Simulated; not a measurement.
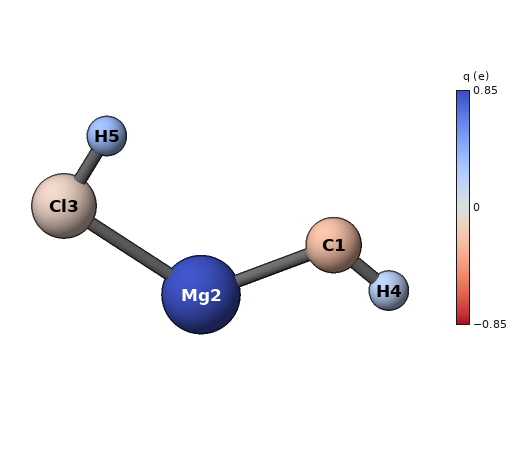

Atoms are coloured by their Mulliken charges. State: charge +1, singlet. The computed structure is the end point of a PBE0-D4/def2-TZVP optimisation. No frequency run is at hand to confirm it as a minimum. Method: RKS PBE0-D4/def2-TZVP.

List the Mulliken charges.

```tsv
atom	value (e)
C1	−0.24
Mg2	0.82
Cl3	−0.11
H4	0.20
H5	0.33
```

Mulliken values depend strongly on the basis set and can even reverse the polarity of a bond.

Cost: the PBE0-D4/def2-TZVP run behind this (5 atoms in its input) needed 19 s (wall time) on 2 threads of Arm Neoverse V2. The host was shared with other jobs. The program was a development build.
